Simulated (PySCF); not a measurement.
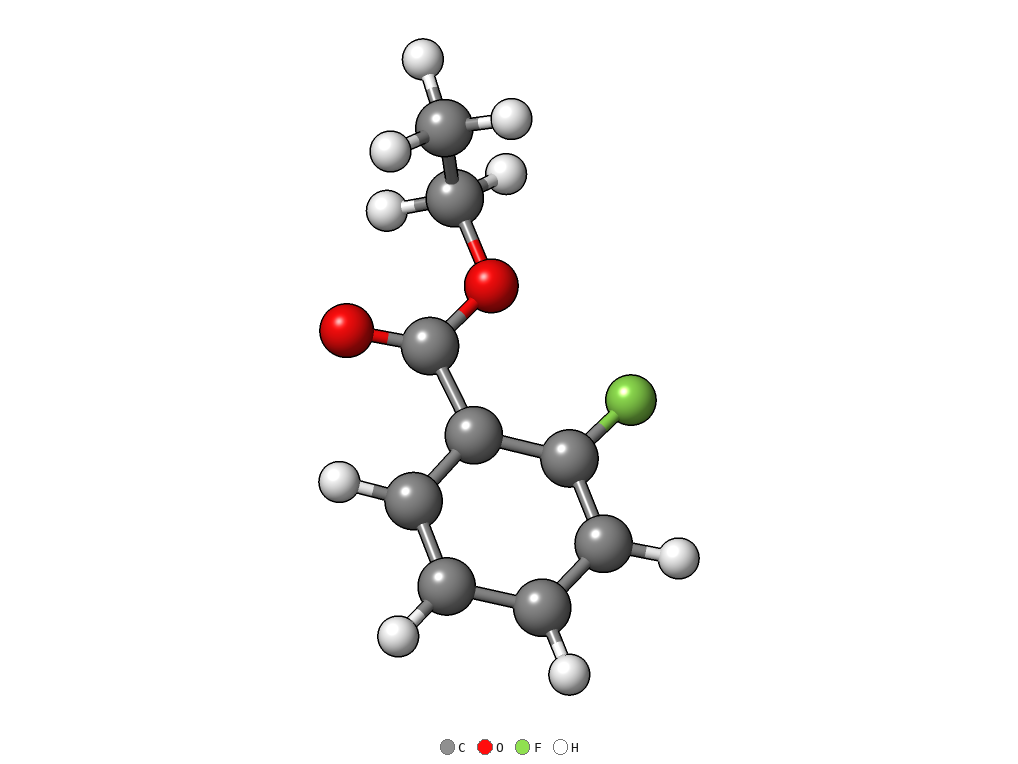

The picture comes from a calculation with PySCF.

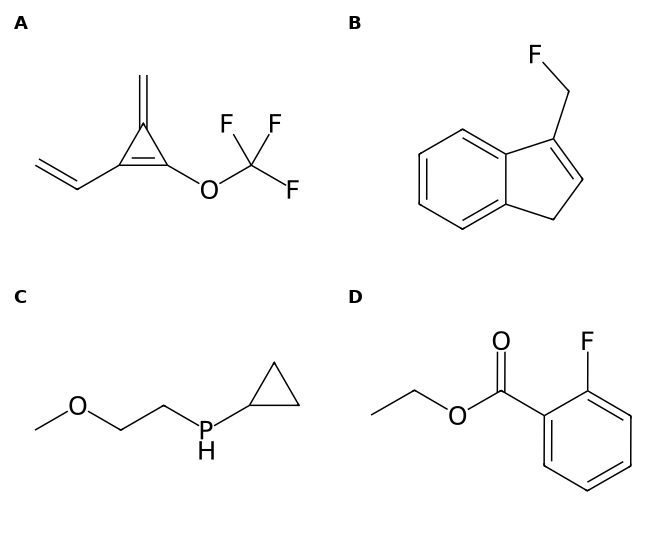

> The first picture shows one of the molecules drawn in the second. Which?

D, `CCOC(=O)c1ccccc1F`.

Cost: 4 timed runs behind this (inputs of 16 to 21 atoms) needed 80 s to 2.8 min of wall time each, on 1 to 2 threads of various AMD EPYC, Arm Neoverse and Intel Xeon processors. The hosts were shared, so the times are rough.
